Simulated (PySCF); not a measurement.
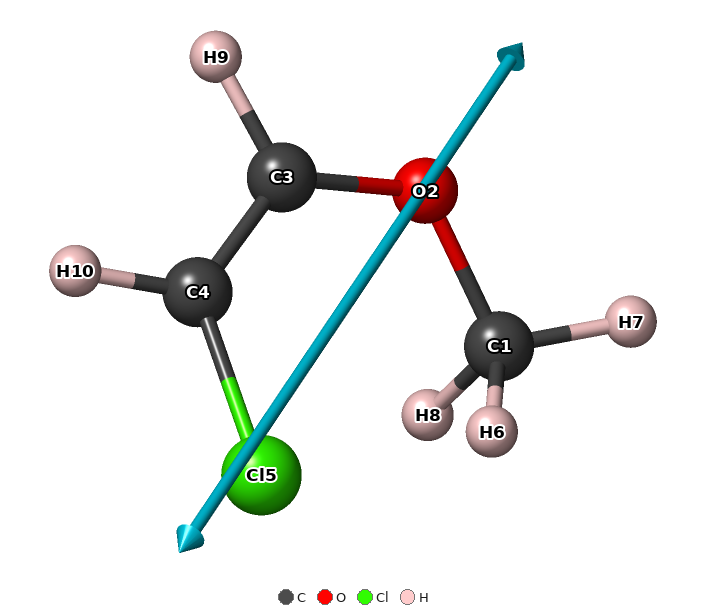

The double arrow shows the direction of the transition dipole to excited singlet state 4 (its length means nothing). Geometry: a frame of a GFN2-xTB molecular-dynamics simulation, not a minimum. Properties computed with TDDFT PBE0/def2-SVPD, vertical, gas phase, core orbitals frozen in the response (PySCF 2.14.0).

Question: How is the transition polarised?

Answer: Nearly parallel to the C3–C4 bond.

Question: Where does the transition lie, and how strong is it?

Answer: 6.81 eV (182 nm), oscillator strength 0.11, mainly HOMO → LUMO+2 (weight 0.70); transition dipole 2.03 D.

Time and hardware: the TDDFT PBE0/def2-SVPD run behind this (10 atoms in its input) took 5.2 s of wall time on one thread of AMD EPYC 9B45, with a peak memory of 0.63 GiB. The host was shared with other jobs.
